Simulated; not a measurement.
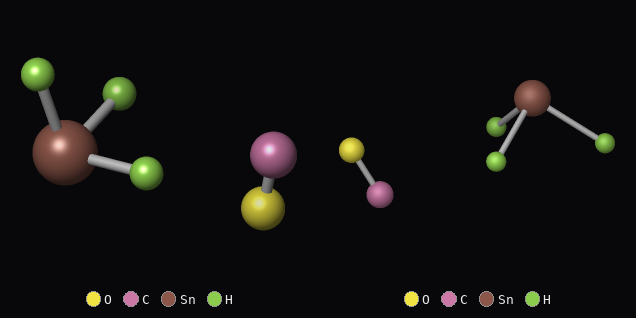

Two views of one molecule.

The species has charge −1 and is a spin singlet. The computed structure is the end point of a PBE0-D4/def2-TZVPD optimisation. No frequency run is at hand to confirm it as a minimum.

Identify the structure.

Formula CH₃OSn⁻. Judged by distances it falls into 2 fragments: CO, SnH3. This geometry has Cs symmetry. Coordination: 1 Sn trigonal pyramidal.

The PBE0-D4/def2-TZVPD run behind this (6 atoms in its input) took 1.7 min (wall time) on 2 threads of Arm Neoverse V2. The host was shared, and the program was a development build.
